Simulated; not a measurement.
Single-point calculation of WS

System: WS (Pnma, 8 atoms in the cell).
Method: DFT PBE, scalar-relativistic, plane waves, PAW, spin-polarised.

The structure was made by swapping elements on the sites of another compound; it need not be a known phase. It belongs to a series of runs on one base structure; here: FeB type (Pnma, No. 62). Figures and captions count atoms from 1; the log counts them from 0 in places.

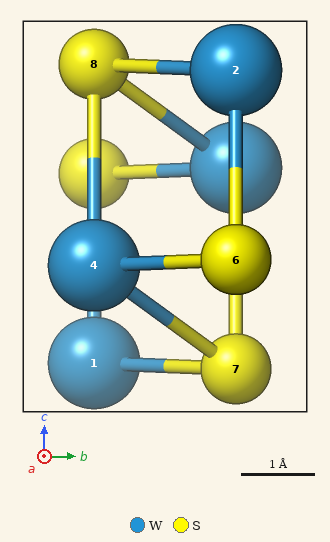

Fig. 1: The structure (ball-and-stick view of the cell of the calculation, along the a axis; atoms are numbered from 1 in the order of the input).

Key numbers:

```json
{"quantity": "outcome", "value": "converged"}
{"quantity": "space group (tolerance 0.01 Å)", "value": "Pnma (62)"}
{"quantity": "electrons treated", "value": "80"}
{"quantity": "free energy", "value": "−45132.2667 eV"}
{"quantity": "Fermi energy", "value": "13.137 eV"}
{"quantity": "gap on the k-point mesh", "value": "none (metallic)"}
{"quantity": "net moment of the cell", "value": "0.89 μB"}
{"quantity": "integrated absolute moment", "value": "0.94 μB"}
{"quantity": "pressure", "value": "−23.28 GPa"}
{"quantity": "largest force (length of the vector)", "value": "3.422 eV/Å"}
{"quantity": "hardware", "value": "1 thread of Arm Neoverse V1, 24 GiB of memory available, shared host"}
{"quantity": "wall time", "value": "90 s"}
{"quantity": "peak memory", "value": "0.68 GiB"}
```

Notes:

Warnings of the run: spin is on but no starting moments are given. Spin–orbit coupling is left out, which matters for W.

Input file:
```yaml
crystal:
  lattice:
    - [7.3209743293, 0.0, 0.0]
    - [0.0, 3.9249482028, 0.0]
    - [0.0, 0.0, 5.399801448]
  atoms:
    - { symbol: W, position: [0.18, 0.25, 0.125] }
    - { symbol: W, position: [0.82, 0.75, 0.875] }
    - { symbol: W, position: [0.32, 0.75, 0.625] }
    - { symbol: W, position: [0.68, 0.25, 0.375] }
    - { symbol: S, position: [0.036, 0.25, 0.61] }
    - { symbol: S, position: [0.964, 0.75, 0.39] }
    - { symbol: S, position: [0.464, 0.75, 0.11] }
    - { symbol: S, position: [0.536, 0.25, 0.89] }
basis:
  ecutwfc: 420
kpoints:
  mp_grid: { grid: [4, 6, 4] }
hamiltonian:
  xc: pbe
scf:
  occupations: { method: gaussian, width: 0.1 }
  lower_state_search: "off"
output:
  forces: true
  stress: true
  eigenvalues: true
  populations: true
magnetization:
  spin_polarized: true
```

Command:
```bash
dft run input.yaml --threads 1 --pin off --max-ram 2560MiB --backend cpu --events-out ev --progress --plain --runs-dir out
```

Log:
```
band count auto-derived: 56 (N_el = 80.0; filled up to band 40; 48 by the electrons, moments and atoms)
Engine: dft, aarch64-unknown-linux-gnu
Pseudopotentials: kind: paw
Pseudopotential: W, paw, valence charge 14, recommended cutoff 420 eV (normal), W.paw
Pseudopotential: S, paw, valence charge 6, recommended cutoff 420 eV (normal), S.paw
Functional definition: PBE
  parameter kappa = 0.804
  parameter beta = 0.06672455060314922
  exchange = pbe_x(kappa = kappa, mu = beta*pi^2/3)
  correlation = pbe_c(beta = beta)
Crystal: 8 atoms, lattice volume = 155.160 Å³
Basis set: ecut = 420 eV, 3019 PW (Γ), exchange–correlation on 100×54×80 points (8 copies of the dense FFT grid, shifted against one another)
Bands: 56, of which v1, the nominal top of the filled ones, is band 40 counted from 1 (39 counted from 0)
Symmetry: 8 space group operations
Space group: Pnma (ITA 62), of the structure as read, at distance tolerance 5.4e-5 Å
k-points: 36 of 96
Non-local potential: W, projectors of the file, l = 0: 3, l = 1: 2, l = 2: 2, l = 3: 1
Non-local potential: S, projectors of the file, l = 0: 2, l = 1: 2, l = 2: 2
PAW form: soft (Blöchl's): semilocal exchange-correlation on the pseudo side does not see the compensation charge
PAW one-centre angular grid: W, 590 points (default); XC on 64 Gauss nodes
PAW one-centre angular grid: S, 110 points (default); XC on 64 Gauss nodes
Initial density: superposition of atomic densities (chi_scale 0.1, normalization cell, long waves kept (reshape's long-wave potential 0.00 eV rms))
Initial wavefunctions: pseudopotential atomic-orbital guess
Functional: x = pbe(κ = 0.804, μ = 0.2195149727645171), c = pbe(β = 0.06672455060314922)
iter 1 solved again at ethr=1.35e-3 eV; its pass at ethr=3.10e-3 eV (dr2=1.08e0 eV) is discarded
SCF iter   1: F=—  HF=-45132.541907 eV  |F-HF|=—  |Δ(HF+E_count)|=         —  Δρ=1.17e-2 (↑1.17e-2 ↓1.17e-2)  dr2=1.08e0  dr2_m=0.00e0  M=0.000 μB ∫|m|=0.000 μB  β_m=0.30  ethr=1.35e-3  ⟨swp⟩=1.0  Hψ=10607  notcnv=0
preconditioner: auto → Kerker (q_TF=auto, 2.443 Å⁻¹)  [metal: Δε(μ)=0.003 eV  Ē_g=6.793 eV  σ=0.100 eV  W_gap=0.02  n_scr=38 (ndim 8)  ℏωp=20.7 eV  f_vac=0.000  D(μ)=12.30/eV (n_scr^D=130)]
spin=Collinear: Kerker preconditioning applied to the charge; magnetization (m = ρ↑ − ρ↓) channel mixes plain (no charge-response kernel on spin).
SCF iter   2: F=—  HF=-45122.442076 eV  |F-HF|=—  |Δ(HF+E_count)|=    1.01e1  Δρ=7.53e-2 (↑7.53e-2 ↓6.97e-2)  dr2=7.65e-1  dr2_m=7.36e0  M=14.625 μB ∫|m|=14.625 μB  ethr=1.35e-3  ⟨swp⟩=2.0  Hψ=2208  notcnv=0
Mixer restart at iter 2: flushing history
SCF iter   3: F=—  HF=-45130.825693 eV  |F-HF|=—  |Δ(HF+E_count)|=         —  Δρ=2.67e-2 (↑2.67e-2 ↓2.43e-2)  dr2=4.13e-1  dr2_m=8.39e-1  M=8.950 μB ∫|m|=8.987 μB  β_m=0.30  ethr=9.56e-4  ⟨swp⟩=3.9  Hψ=9355  notcnv=0  defer=169
SCF iter   4: F=—  HF=-45131.201351 eV  |F-HF|=—  |Δ(HF+E_count)|=   3.76e-1  Δρ=2.18e-2 (↑2.18e-2 ↓1.95e-2)  dr2=2.16e-1  dr2_m=5.62e-1  M=8.318 μB ∫|m|=8.381 μB  β_m=0.58  ethr=5.16e-4  ⟨swp⟩=1.1  Hψ=4703  notcnv=0  defer=186
SCF iter   5: F=—  HF=-45131.969882 eV  |F-HF|=—  |Δ(HF+E_count)|=   7.69e-1  Δρ=8.26e-3 (↑8.26e-3 ↓7.00e-3)  dr2=1.97e-2  dr2_m=7.92e-2  M=5.778 μB ∫|m|=6.135 μB  β_m=0.82  ethr=2.70e-4  ⟨swp⟩=2.0  Hψ=5990  notcnv=0  defer=186
SCF iter   6: F=—  HF=-45132.145687 eV  |F-HF|=—  |Δ(HF+E_count)|=   1.76e-1  Δρ=4.44e-3 (↑4.44e-3 ↓3.81e-3)  dr2=3.94e-3  dr2_m=2.28e-2  M=4.063 μB ∫|m|=4.508 μB  β_m=0.91  ethr=2.46e-5  ⟨swp⟩=2.0  Hψ=6882  notcnv=0  defer=186
SCF iter   7: F=—  HF=-45132.227503 eV  |F-HF|=—  |Δ(HF+E_count)|=   8.18e-2  Δρ=2.59e-3 (↑2.59e-3 ↓2.55e-3)  dr2=1.44e-3  dr2_m=8.80e-3  M=2.618 μB ∫|m|=2.926 μB  β_m=0.96  ethr=4.92e-6  ⟨swp⟩=2.8  Hψ=7953  notcnv=0  defer=316
SCF iter   8: F=—  HF=-45132.263413 eV  |F-HF|=—  |Δ(HF+E_count)|=   3.59e-2  Δρ=1.35e-3 (↑1.35e-3 ↓8.57e-4)  dr2=2.66e-3  dr2_m=9.39e-4  M=1.497 μB ∫|m|=1.616 μB  β_m=0.98  ethr=1.79e-6  ⟨swp⟩=3.1  Hψ=8757  notcnv=0  defer=393
SCF iter   9: F=—  HF=-45132.265588 eV  |F-HF|=—  |Δ(HF+E_count)|=   2.18e-3  Δρ=4.33e-4 (↑4.33e-4 ↓3.30e-4)  dr2=2.19e-4  dr2_m=1.49e-4  M=1.384 μB ∫|m|=1.472 μB  β_m=0.99  ethr=1.79e-6  ⟨swp⟩=2.0  Hψ=6579  notcnv=0  defer=409
SCF iter  10: F=—  HF=-45132.266085 eV  |F-HF|=—  |Δ(HF+E_count)|=   4.97e-4  Δρ=2.15e-4 (↑2.15e-4 ↓1.87e-4)  dr2=2.55e-5  dr2_m=5.36e-5  M=1.319 μB ∫|m|=1.403 μB  β_m=0.99  ethr=2.73e-7  ⟨swp⟩=2.0  Hψ=6416  notcnv=0  defer=401
SCF iter  11: F=—  HF=-45132.266454 eV  |F-HF|=—  |Δ(HF+E_count)|=   3.69e-4  Δρ=1.75e-4 (↑6.56e-5 ↓1.75e-4)  dr2=6.54e-5  dr2_m=1.56e-5  M=1.179 μB ∫|m|=1.253 μB  β_m=1.00  ethr=3.18e-8  ⟨swp⟩=3.2  Hψ=8171  notcnv=0  defer=415
SCF iter  12: F=—  HF=-45132.266507 eV  |F-HF|=—  |Δ(HF+E_count)|=   5.30e-5  Δρ=1.14e-4 (↑6.43e-5 ↓1.14e-4)  dr2=9.34e-6  dr2_m=1.03e-5  M=1.144 μB ∫|m|=1.214 μB  β_m=1.00  ethr=3.18e-8  ⟨swp⟩=2.0  Hψ=6426  notcnv=0  defer=415
SCF iter  13: F=—  HF=-45132.266637 eV  |F-HF|=—  |Δ(HF+E_count)|=   1.30e-4  Δρ=5.07e-5 (↑3.43e-5 ↓5.07e-5)  dr2=3.71e-6  dr2_m=1.84e-6  M=1.005 μB ∫|m|=1.064 μB  β_m=1.00  ethr=1.17e-8  ⟨swp⟩=3.1  Hψ=8246  notcnv=0  defer=415
SCF iter  14: F=—  HF=-45132.266663 eV  |F-HF|=—  |Δ(HF+E_count)|=   2.63e-5  Δρ=1.58e-5 (↑1.58e-5 ↓1.31e-5)  dr2=2.38e-7  dr2_m=2.52e-7  M=0.905 μB ∫|m|=0.956 μB  β_m=1.00  ethr=4.63e-9  ⟨swp⟩=3.7  Hψ=9537  notcnv=0  defer=431
iter 15 did not close the SCF: its close was put off for a magnetic moment that had not settled (scf_convergence_deferred on its scf_iter line)
SCF iter  15: F=-45132.266664 eV  HF=-45132.266664 eV  |F-HF|=1.65e-8  |Δ(HF+E_count)|=   1.14e-6  Δρ=4.79e-6 (↑4.79e-6 ↓4.62e-6)  dr2=2.58e-8  dr2_m=2.52e-8  M=0.889 μB ∫|m|=0.939 μB  β_m=1.00  ethr=1.25e-10  ⟨swp⟩=10.2  Hψ=20100  notcnv=0
iter 16 did not close the SCF: its close was put off for a magnetic moment that had not settled (scf_convergence_deferred on its scf_iter line)
SCF iter  16: F=-45132.266664 eV  HF=-45132.266664 eV  |F-HF|=3.88e-9  |Δ(HF+E_count)|=   7.88e-8  Δρ=1.83e-6 (↑1.83e-6 ↓1.44e-6)  dr2=1.64e-9  dr2_m=3.38e-9  M=0.885 μB ∫|m|=0.935 μB  β_m=1.00  ethr=3.22e-11  ⟨swp⟩=2.0  Hψ=12958  notcnv=0
iter 17 did not close the SCF: its close was put off for a magnetic moment that had not settled (scf_convergence_deferred on its scf_iter line)
SCF iter  17: F=-45132.266664 eV  HF=-45132.266664 eV  |F-HF|=2.69e-10  |Δ(HF+E_count)|=   1.04e-8  Δρ=5.27e-7 (↑4.28e-7 ↓5.27e-7)  dr2=2.70e-10  dr2_m=2.59e-10  M=0.885 μB ∫|m|=0.935 μB  β_m=1.00  ethr=2.05e-12  ⟨swp⟩=1.0  Hψ=11688  notcnv=0
SCF iter  18: F=-45132.266664 eV  HF=-45132.266664 eV  |F-HF|=5.09e-11  |Δ(HF+E_count)|=  7.42e-10  Δρ=1.99e-7 (↑1.99e-7 ↓1.45e-7)  dr2=2.53e-11  dr2_m=3.43e-11  M=0.885 μB ∫|m|=0.935 μB  ethr=1.00e-12  ⟨swp⟩=1.0  Hψ=10496  notcnv=0
SCF 1 converged in 18 iterations: F = -45132.266664 eV  dr2 = 2.53e-11
  greatest PAW one-centre occupation: 0.999 electrons in one spin orbital (limit 2), on the W atom at site 3 (counted from 0), in its partial waves of l = 0
```

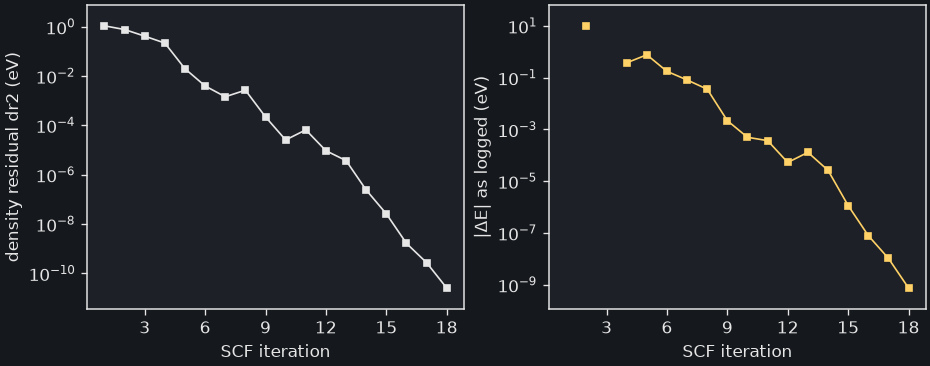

Fig. 2: Convergence of the self-consistent field: density residual dr2 and size of the energy change against the SCF iteration. The residual comes down, with one marked jump up, by a factor of about 2.5, at step 11.

```
SCF converged after 18 iterations
Magnetization: 0.8854 μB (40.4427 up, 39.5573 down)
Absolute magnetization: 0.9353 μB (∫|ρ↑−ρ↓|, with the PAW one-centre terms)
Spin contamination: 0.0071 ħ² per cell (⟨S²⟩ above its minimum at these occupations)
Per-site moments (μB) at R_I (Å): [(0.1786422200403953, 1.164539229387217), (0.17864222004039548, 1.1645392293872172), (0.1786422200403956, 1.164539229387217), (0.17864222004039562, 1.1645392293872172), (-0.004836229851320123, 0.9709438569053138), (-0.004836229851320068, 0.9709438569053138), (-0.004836229851320114, 0.9709438569053138), (-0.0048362298513201845, 0.9709438569053138)]
Free energy (F): -45132.266664 eV
Harris-Foulkes:  -45132.266664 eV  (|F-HF|=5.09e-11)
Internal energy: -45132.205636 eV  (E = F + TS)
E sigma→0 (E₀):  -45132.236150 eV
Entropy (-TS):   -0.061028 eV (-7.629 meV/atom)
Fermi energy:    13.136909 eV
--- Per-component energies (eV) ---
  E_band       = -735.864787
  E_kinetic    = 2186.091148
  E_local      = -4022.647116  (includes V_loc(G=0)·N_el)
  E_nonlocal   = 128.592681
  E_hartree    = 1384.559817
  E_xc         = -1433.561066
  E_vxc        = -1275.595123  (∫ρ·V_xc dr)
  E_paw        = -36651.411249  (= ΣΔE_a)
  E_vpaw       = -521.425737  (= ΣTr[D̂ρ^β])
  E_aug_tail   = -0.000225  (compensation charges beyond the density's cutoff)
  E_ewald      = -6723.829627
  E_smearing   = -0.061028  (= −TS)
  E_closure    = -0.000000  (closes the sum)
  Σ components = -45132.266664   (vs F -45132.266664, Δ=0.00e0)
--- Forces (eV/Å), atoms counted from 1 ---
  atom   1  W      0.12032905     0.00000000     0.15320469
  atom   2  W     -0.12032905    -0.00000000    -0.15320469
  atom   3  W     -0.12032905     0.00000000     0.15320469
  atom   4  W      0.12032905    -0.00000000    -0.15320469
  atom   5  S      1.61075000     0.00000000     3.01864125
  atom   6  S     -1.61075000    -0.00000000    -3.01864125
  atom   7  S     -1.61075000    -0.00000000     3.01864125
  atom   8  S      1.61075000     0.00000000    -3.01864125
  max |Σ_I F_I| component: 6.66e-16 eV/Å
--- Stress (GPa, compression-positive) ---
      -31.248049       0.000000       0.000000
        0.000000      -9.995401       0.000000
        0.000000       0.000000     -28.601794
  P = ⅓ Tr σ = -23.2817 GPa (-232.817 kbar)
--- Band table (eV; the first three rows and the last of 72) ---
  k-point 0 ↑: bands = ["-61.7648", "-61.7632", "-61.7608", "-61.7598", "-26.0112", "-25.9968", "-25.9805", "-25.9774", "-25.9697", "-25.9547", "-25.9330", "-25.9215", "-25.8978", "-25.8632", "-25.8364", "-25.8176", "-3.6115", "-3.1828", "0.9593", "1.2408", "5.1480", "5.7891", "6.1850", "7.0961", "7.2494", "7.7999", "8.1613", "8.2151", "8.9214", "10.5572", "10.6003", "10.8261", "11.3714", "11.5048", "11.8204", "11.8370", "12.1203", "12.1411", "12.2995", "12.4039", "12.5312", "12.6971", "13.2976", "13.3343", "13.9165", "14.0153", "14.1504", "14.3488", "14.4372", "14.7551", "14.7776", "14.9081", "15.1340", "16.3078", "16.5902", "16.7493"]
  k-point 1 ↑: bands = ["-61.7642", "-61.7627", "-61.7614", "-61.7603", "-26.0091", "-25.9917", "-25.9888", "-25.9764", "-25.9644", "-25.9498", "-25.9384", "-25.9264", "-25.8881", "-25.8575", "-25.8447", "-25.8254", "-3.5192", "-3.2129", "0.9696", "1.1725", "5.2426", "5.8188", "6.0984", "6.6454", "7.5826", "7.7915", "8.4309", "8.4566", "8.4814", "10.3080", "10.6468", "10.8806", "11.0927", "11.1130", "11.3892", "11.8591", "12.2920", "12.4060", "12.4157", "12.6374", "12.8842", "12.9487", "13.3145", "13.3235", "13.3770", "13.6777", "14.1518", "14.2037", "14.2340", "14.6206", "14.6504", "15.1955", "15.5885", "16.1660", "16.9439", "17.4484"]
  k-point 2 ↑: bands = ["-61.7628", "-61.7628", "-61.7615", "-61.7615", "-26.0009", "-26.0009", "-25.9822", "-25.9822", "-25.9514", "-25.9514", "-25.9381", "-25.9381", "-25.8657", "-25.8657", "-25.8424", "-25.8424", "-3.3343", "-3.3343", "1.0372", "1.0372", "5.8186", "5.8186", "5.9306", "5.9306", "7.8600", "7.8600", "8.2274", "8.2274", "9.3440", "9.3440", "10.7577", "10.7577", "10.9049", "10.9049", "12.0436", "12.0436", "12.2338", "12.2338", "12.6714", "12.6714", "12.9883", "12.9883", "13.3412", "13.3412", "13.3663", "13.3663", "13.7713", "13.7713", "14.2726", "14.2726", "15.2717", "15.2717", "15.8750", "15.8750", "16.9778", "16.9778"]
  k-point 35 ↓: bands = ["-61.6724", "-61.6724", "-61.6724", "-61.6724", "-25.8743", "-25.8743", "-25.8743", "-25.8743", "-25.8324", "-25.8324", "-25.8324", "-25.8324", "-25.7352", "-25.7352", "-25.7352", "-25.7352", "-1.5376", "-1.5376", "-1.5376", "-1.5376", "5.8744", "5.8744", "5.8744", "5.8744", "7.7520", "7.7520", "7.7520", "7.7520", "10.4182", "10.4182", "10.4182", "10.4182", "12.6899", "12.6899", "12.6899", "12.6899", "12.9393", "12.9393", "12.9393", "12.9393", "13.6163", "13.6163", "13.6163", "13.6163", "14.1229", "14.1229", "14.1229", "14.1229", "15.4326", "15.4326", "15.4326", "15.4326", "16.1144", "16.1144", "16.1144", "16.1144"]
--- Löwdin populations: 8 sites ---
  site symbol       q [e]    m [muB]
     0      W     13.6892     0.2295
     1      W     13.6892     0.2295
     2      W     13.6892     0.2295
     3      W     13.6892     0.2295
     4      S      6.0628    -0.0094
     5      S      6.0628    -0.0094
     6      S      6.0628    -0.0094
     7      S      6.0628    -0.0094
  spilling = 0.012400 (of n_electrons = 80.000000)
```

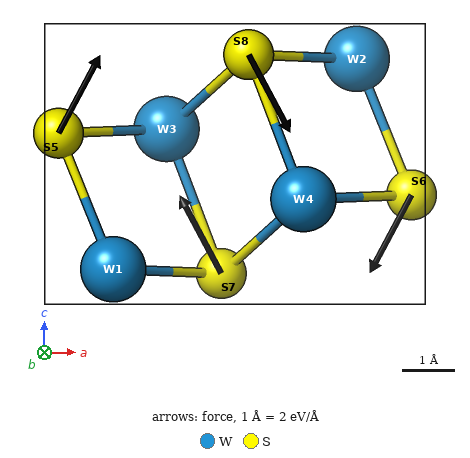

Fig. 3: Forces on the atoms as black arrows (ball-and-stick view of the cell of the calculation, along the b axis; atoms are numbered from 1 in the order of the input); the smallest are left out. The largest act on all 4 S atoms (3.42 eV/Å). The geometry is not a stationary point of this energy.

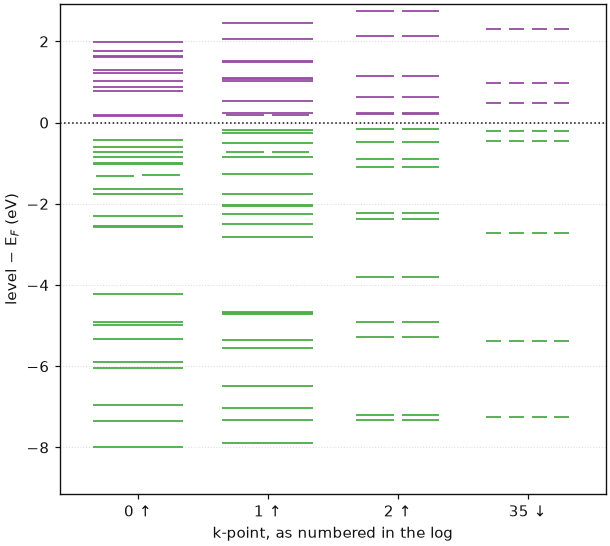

Fig. 4: Kohn–Sham levels near the Fermi level (dotted) at the few k-points that the log prints; levels within 0.02 eV of each other stand side by side. The system is metallic on the full mesh.
